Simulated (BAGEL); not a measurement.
# HF/STO-3G (density fitting with qzvpp-jkfit) run of AlNH2BrCl (SMILES [NH2][Al]([Cl])[Br])

What is the energy change on altering one bond length of AlNH2BrCl at HF/STO-3G (density fitting with qzvpp-jkfit)? 

The calculation is run with BAGEL 1.2.2.

4 further runs of the same task are left out: 2 for a known fault of the program, 2 set aside as unsound or not needed. Runs told in other sessions of the task aren't counted.

### Step 1. The molecule

AlNH2BrCl: 6 atoms, total charge 0, spin state singlet. As SMILES, `[NH2][Al]([Cl])[Br]`. The coordinates come from a PBE0-D4/def2-TZVP relaxation.

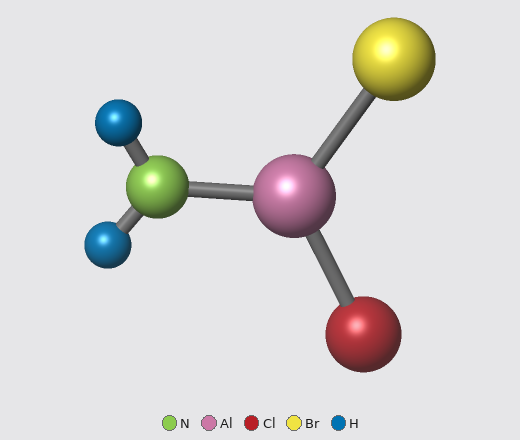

Viewed from a chosen angle; nitrogen green, aluminium pink, chlorine red, bromine yellow, hydrogen blue.

### Step 2. A single-point energy at HF/STO-3G (density fitting with qzvpp-jkfit)

job.json

```json
{ "bagel" : [

{
  "title" : "molecule",
  "basis" : "sto-3g",
  "df_basis" : "qzvpp-jkfit",
  "angstrom" : true,
  "geometry" : [
    { "atom" : "N", "xyz" : [   -0.060200,    1.030300,   -0.052300 ] },
    { "atom" : "Al", "xyz" : [    0.078100,   -0.708400,    0.049200 ] },
    { "atom" : "Cl", "xyz" : [    1.403900,   -1.566700,    1.407100 ] },
    { "atom" : "Br", "xyz" : [   -1.169000,   -2.010900,   -1.279100 ] },
    { "atom" : "H", "xyz" : [    0.466800,    1.676700,    0.511400 ] },
    { "atom" : "H", "xyz" : [   -0.677500,    1.514900,   -0.682400 ] }
  ]
},
{
  "title" : "hf"
},
{
  "title" : "print",
  "file" : "orbitals.molden",
  "orbitals" : true
}

]}
```

On the command line:

```bash
$ BAGEL_NUM_THREADS=1 BAGEL job.json > job.out
```

Output:

```text
* using 1 threads per process

  ===============================================================
  ===============================================================

  *** Geometry ***

  { "atom" : "N", "xyz" : [     -0.113762,      1.946985,     -0.098833 ] },
  { "atom" : "Al", "xyz" : [      0.147588,     -1.338682,      0.092975 ] },
  { "atom" : "Cl", "xyz" : [      2.652987,     -2.960634,      2.659034 ] },
  { "atom" : "Br", "xyz" : [     -2.209090,     -3.800050,     -2.417149 ] },
  { "atom" : "H", "xyz" : [      0.882124,      3.168504,      0.966406 ] },
  { "atom" : "H", "xyz" : [     -1.280289,      2.862746,     -1.289549 ] },

  Number of auxiliary basis functions:      635

  Since a DF basis is specified, we compute 2- and 3-index integrals:
    o Being stored without compression. Storage requirement is 0.009 GB

  Number of basis functions:       43
  Number of electrons      :       74

    * METHOD: MOLECULE                             0.28

  *** RHF ***

  === Nuclear Repulsion ===
   358.9739411467

      * DIIS with orbital gradients will be used.

  === RHF iteration (sto-3g) ===
      0      -3293.29980417          0.00983654           0.06
      1      -3293.37375182          0.00231050           0.06
      2      -3293.37716551          0.00045510           0.06
      3      -3293.37734886          0.00008695           0.06
      4      -3293.37735792          0.00001724           0.06
      5      -3293.37735834          0.00000428           0.06
      6      -3293.37735837          0.00000080           0.06
      7      -3293.37735837          0.00000013           0.06
      8      -3293.37735837          0.00000003           0.06
      9      -3293.37735837          0.00000001           0.06
    * SCF iteration converged.

    * Permanent dipole moment:
           (    0.227736,    -1.189591,     0.208210) a.u.

    * METHOD: HF                                   0.76

    * METHOD: PRINT                                0.00

  ===============================================================
```

It took 1.2 s on 1 thread of Arm Neoverse V2, shared host.

### Step 3. The distorted shape at the same level

job.json

```json
{ "bagel" : [

{
  "title" : "molecule",
  "basis" : "sto-3g",
  "df_basis" : "qzvpp-jkfit",
  "angstrom" : "true",
  "geometry" : [
    { "atom" : "N", "xyz" : [    0.125007,    0.884907,    0.136747 ] },
    { "atom" : "Al", "xyz" : [    0.263307,   -0.853793,    0.238247 ] },
    { "atom" : "Cl", "xyz" : [    1.589107,   -1.712093,    1.596147 ] },
    { "atom" : "Br", "xyz" : [   -0.983793,   -2.156293,   -1.090053 ] },
    { "atom" : "H", "xyz" : [    0.652007,    1.531307,    0.700447 ] },
    { "atom" : "H", "xyz" : [   -0.677500,    1.514900,   -0.682400 ] }
  ]
},
{
  "title" : "hf"
},
{
  "title" : "print",
  "file" : "orbitals.molden",
  "orbitals" : "true"
}

]}
```

On the command line:

```bash
$ BAGEL_NUM_THREADS=1 BAGEL job.json > job.out
```

Output:

```text
* using 1 threads per process

  ===============================================================
  ===============================================================

  *** Geometry ***

  { "atom" : "N", "xyz" : [      0.236229,      1.672232,      0.258414 ] },
  { "atom" : "Al", "xyz" : [      0.497578,     -1.613435,      0.450222 ] },
  { "atom" : "Cl", "xyz" : [      3.002977,     -3.235387,      3.016281 ] },
  { "atom" : "Br", "xyz" : [     -1.859099,     -4.074803,     -2.059902 ] },
  { "atom" : "H", "xyz" : [      1.232115,      2.893751,      1.323653 ] },
  { "atom" : "H", "xyz" : [     -1.280289,      2.862746,     -1.289549 ] },

  Number of auxiliary basis functions:      635

  Since a DF basis is specified, we compute 2- and 3-index integrals:
    o Being stored without compression. Storage requirement is 0.009 GB

  Number of basis functions:       43
  Number of electrons      :       74

    * METHOD: MOLECULE                             0.29

  *** RHF ***

  === Nuclear Repulsion ===
   357.5555771683

      * DIIS with orbital gradients will be used.

  === RHF iteration (sto-3g) ===
      0      -3293.23670531          0.01043759           0.06
      1      -3293.31371689          0.00294263           0.06
      2      -3293.31890428          0.00062455           0.06
      3      -3293.31919330          0.00012328           0.06
      4      -3293.31921149          0.00002037           0.06
      5      -3293.31921202          0.00000459           0.06
      6      -3293.31921206          0.00000101           0.06
      7      -3293.31921206          0.00000019           0.06
      8      -3293.31921206          0.00000006           0.06
      9      -3293.31921206          0.00000001           0.06
     10      -3293.31921206          0.00000000           0.06
    * SCF iteration converged.

    * Permanent dipole moment:
           (    0.213843,    -1.190806,     0.193731) a.u.

    * METHOD: HF                                   0.83

    * METHOD: PRINT                                0.00

  ===============================================================
```

Wall time 1.3 s (1 thread of Arm Neoverse V2, shared host).

### Step 4. Outcome

Level: HF/STO-3G (density fitting with qzvpp-jkfit).

| quantity | value |
| --- | --- |
| first shape: total energy | -3293.37736 Eh |
| first shape: dipole moment | 3.12 D |
| first shape: HOMO energy | -8.56 eV |
| first shape: LUMO energy | 7.77 eV |
| first shape: HOMO–LUMO gap | 16.33 eV |
| distorted shape: total energy | -3293.31921 Eh |
| distorted shape: dipole moment | 3.11 D |
| distorted shape: HOMO energy | -8.47 eV |
| distorted shape: LUMO energy | 7.53 eV |
| distorted shape: HOMO–LUMO gap | 16.01 eV |
| energy change with the N1–H6 bond stretched from 1.006 to 1.308 Å | 1.582 eV |

What this shows: With the N1–H6 bond stretched from 1.006 to 1.308 Å the energy rises by 1.58 eV (153 kJ/mol). The first shape isn't relaxed at this level, so the change isn't measured from a minimum. The minimal basis adds a large error of its own.
